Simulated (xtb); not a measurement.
## Energy and gradient calculation, with input and output: AlH3Cl (charge −1)

System: AlH3Cl, charge −1, multiplicity 3, SMILES [H][Al-]([H])([H])[Cl].
Method: GFN0-xTB (xtb 6.7.1).

The geometry is that of the parent species in another charge or spin state. The geometry comes from this level: GFN2-xTB.

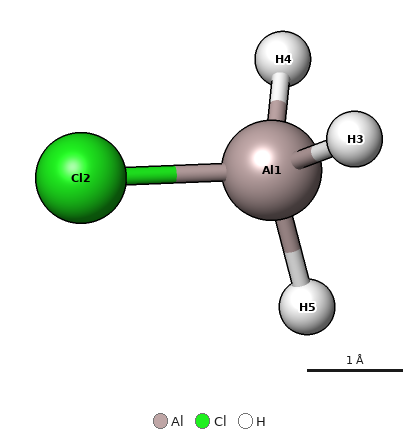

Fig. 1: The input geometry (ball-and-stick view, seen at a tilt; atoms are numbered from 1 in the order of the input). Sticks mark near contacts.

Key numbers

```json
{"quantity": "outcome", "value": "converged"}
{"quantity": "electrons treated", "value": "14"}
{"quantity": "total energy", "value": "−8.568161 hartree"}
{"quantity": "dispersion energy", "value": "−0.001152 hartree"}
{"quantity": "basis functions", "value": "26"}
{"quantity": "largest force", "value": "3.022 eV/Å"}
{"quantity": "hardware", "value": "1 thread of Arm Neoverse N1, 98 GiB of memory available, shared host"}
{"quantity": "peak memory", "value": "0.072 GiB"}
```

The input (struc.xyz)
```
5
AlClH3
Al    -0.00245000     0.00042000    -0.13421000
Cl     0.01385000    -0.01836000     1.96181000
H      1.53210000     0.01168000    -0.61699000
H     -0.77539000     1.33439000    -0.59044000
H     -0.76811000    -1.32813000    -0.62016000
```

Launch command:
```bash
xtb --grad -c -1 -u 2 --gfn0 --parallel 1 -- struc.xyz > out.txt
```

What the program printed
```
* xtb version 6.7.1
   ID    Z sym.   atoms
    1   13 Al     1
    2   17 Cl     2
    3    1 H      3-5

           -------------------------------------------------
          |                Calculation Setup                |
           -------------------------------------------------

          program call               : xtb --grad -c -1 -u 2 --gfn0 --parallel 1 -- struc.xyz
          coordinate file            : struc.xyz
          omp threads                :                     1

########################################################################
[WARNING] Please study the warnings concerning your input carefully
-1- prog_main_parseArguments: The use of '--gfn0' is discouraged, please use '--gfn 0' next time
########################################################################

           -------------------------------------------------
          |                 G F N 0 - x T B                 |
           -------------------------------------------------

      * Hamiltonian:
        H0-scaling (s, p, d)           2.000000    2.486800    2.270000
        zeta-weighting                 1.000000
      * Dispersion:
        s8                             2.850000
        a1                             0.800000
        a2                             4.600000
        s9                             0.000000
      * Repulsion:
        kExp                           1.500000
        rExp                           1.000000
      * Coulomb:
        alpha                          0.000000
        third order                    atomic
        anisotropic                    false
      * Polar bond correction:
        rad-shift                      0.053700
        strength                      -0.012900
        en-exp                         3.484700
        en-scale                       0.509700

          ...................................................
          :                      SETUP                      :
          :.................................................:
          :  # basis functions                  26          :
          :  # atomic orbitals                  24          :
          :  # shells                           12          :
          :  # electrons                        14          :
          :  electronic temp.          300.0000000     K    :
          :  accuracy                    1.0000000          :
          :  -> integral cutoff          0.2500000E+02      :
          :  -> integral neglect         0.1000000E-07      :
          ...................................................
  Checking positiv definite overlap ...  done.

         #    Occupation            Energy/Eh            Energy/eV
      -------------------------------------------------------------
         1        2.0000           -0.9739917             -26.5037
         2        2.0000           -0.5188738             -14.1193
         3        2.0000           -0.5159072             -14.0385
         4        2.0000           -0.5157991             -14.0356
         5        2.0000           -0.4549734             -12.3805
         6        1.5055           -0.4429674             -12.0538
         7        1.4945           -0.4429253             -12.0526
         8        0.6756           -0.1481435              -4.0312 (HOMO)
         9        0.1765           -0.1459831              -3.9724 (LUMO)
        10        0.1479           -0.1457826              -3.9669
        11                         -0.0981451              -2.6707
        12                         -0.0979873              -2.6664
        13                         -0.0930744              -2.5327
       ...                                ...                  ...
        24                          1.5503312              42.1867
      -------------------------------------------------------------
                  HL-Gap            0.0021603 Eh            0.0588 eV
             Fermi-level            0.0000000 Eh            0.0000 eV

 EHT (total)                   0 d,  0 h,  0 min,  0.001 sec
 EHT setup                      ...        0 min,  0.000 sec (  2.466%)
 Coordination number            ...        0 min,  0.000 sec (  0.876%)
 EEQ model density              ...        0 min,  0.000 sec (  1.236%)
 D4 Dispersion                  ...        0 min,  0.000 sec (  5.963%)
 Integral evaluation            ...        0 min,  0.000 sec ( 24.875%)
 Cholesky factorization         ...        0 min,  0.000 sec (  1.835%)
 Zeroth order Hamiltonian       ...        0 min,  0.000 sec ( 16.810%)
 Gradient calculation           ...        0 min,  0.001 sec ( 36.611%)

         :::::::::::::::::::::::::::::::::::::::::::::::::::::
         ::                     SUMMARY                     ::
         :::::::::::::::::::::::::::::::::::::::::::::::::::::
         :: total energy              -8.568160788170 Eh    ::
         :: gradient norm              0.066862762798 Eh/a0 ::
         :: HOMO-LUMO gap              0.058785906655 eV    ::
         ::.................................................::
         :: H0 energy                 -7.438099048405 Eh    ::
         :: repulsion energy           0.018227742385 Eh    ::
         :: electrostat energy        -1.147137541121 Eh    ::
         :: -> Gsolv                   0.000000000000 Eh    ::
         ::    -> Gsasa                0.000000000000 Eh    ::
         ::    -> Gshift               0.000000000000 Eh    ::
         :: dispersion energy         -0.001151941029 Eh    ::
         :: short-range corr.          0.000000000000 Eh    ::
         :: add. restraining           0.000000000000 Eh    ::
         :: total charge              -1.000000000000 e     ::
         :::::::::::::::::::::::::::::::::::::::::::::::::::::

           -------------------------------------------------
          |                Property Printout                |
           -------------------------------------------------

    * Orbital Energies and Occupations

         #    Occupation            Energy/Eh            Energy/eV
      -------------------------------------------------------------
         1        2.0000           -0.9739917             -26.5037
         2        2.0000           -0.5188738             -14.1193
         3        2.0000           -0.5159072             -14.0385
         4        2.0000           -0.5157991             -14.0356
         5        2.0000           -0.4549734             -12.3805
         6        1.5055           -0.4429674             -12.0538
         7        1.4945           -0.4429253             -12.0526
         8        0.6756           -0.1481435              -4.0312 (HOMO)
         9        0.1765           -0.1459831              -3.9724 (LUMO)
        10        0.1479           -0.1457826              -3.9669
        11                         -0.0981451              -2.6707
        12                         -0.0979873              -2.6664
        13                         -0.0930744              -2.5327
        14                         -0.0790147              -2.1501
        15                         -0.0789833              -2.1492
        16                         -0.0542301              -1.4757
        17                         -0.0527737              -1.4360
        18                         -0.0527690              -1.4359
        19                          0.0196006               0.5334
       ...                                ...                  ...
        24                          1.5503312              42.1867
      -------------------------------------------------------------
                  HL-Gap            0.0021603 Eh            0.0588 eV
             Fermi-level            0.0000000 Eh            0.0000 eV

     #   Z          covCN         q      C6AA      α(0)
     1  13          3.357     0.258   141.022    23.125
     2  17          0.768    -0.601   117.082    16.539
     3   1          0.863    -0.219    12.401     5.516
     4   1          0.863    -0.219    12.419     5.520
     5   1          0.863    -0.219    12.444     5.525

 Mol. C6AA /au·bohr⁶  :       1092.454823
 Mol. C8AA /au·bohr⁸  :      48965.683278
 Mol. α(0) /au        :         56.224217

Wiberg/Mayer (AO) data.
largest (>0.10) Wiberg bond orders for each atom

 ---------------------------------------------------------------------------
     #   Z sym  total        # sym  WBO       # sym  WBO       # sym  WBO
 ---------------------------------------------------------------------------
     1  13      3.357 --     5      0.888     4      0.886     3      0.885
                             2      0.698
     2  17      0.748 --     1      0.698
     3   1      0.894 --     1      0.885
     4   1      0.895 --     1      0.886
     5   1      0.896 --     1      0.888
 ---------------------------------------------------------------------------

Topologies differ in total number of bonds
Writing topology from bond orders to xtbtopo.mol

 dipole moment from electron density (au)
     X       Y       Z
   0.0582  -0.0301   4.8042  total (Debye):   12.212

           -------------------------------------------------
          | TOTAL ENERGY               -8.568160788170 Eh   |
          | GRADIENT NORM               0.066862762798 Eh/α |
          | HOMO-LUMO GAP               0.058785906655 eV   |
           -------------------------------------------------

------------------------------------------------------------------------
------------------------------------------------------------------------
 total:
 *  cpu-time:     0 d,  0 h,  0 min,  0.013 sec
 * ratio c/w:     0.998 speedup
 SCF:
 *  cpu-time:     0 d,  0 h,  0 min,  0.002 sec
 * ratio c/w:     0.993 speedup
```

Standard error
```
normal termination of xtb
```
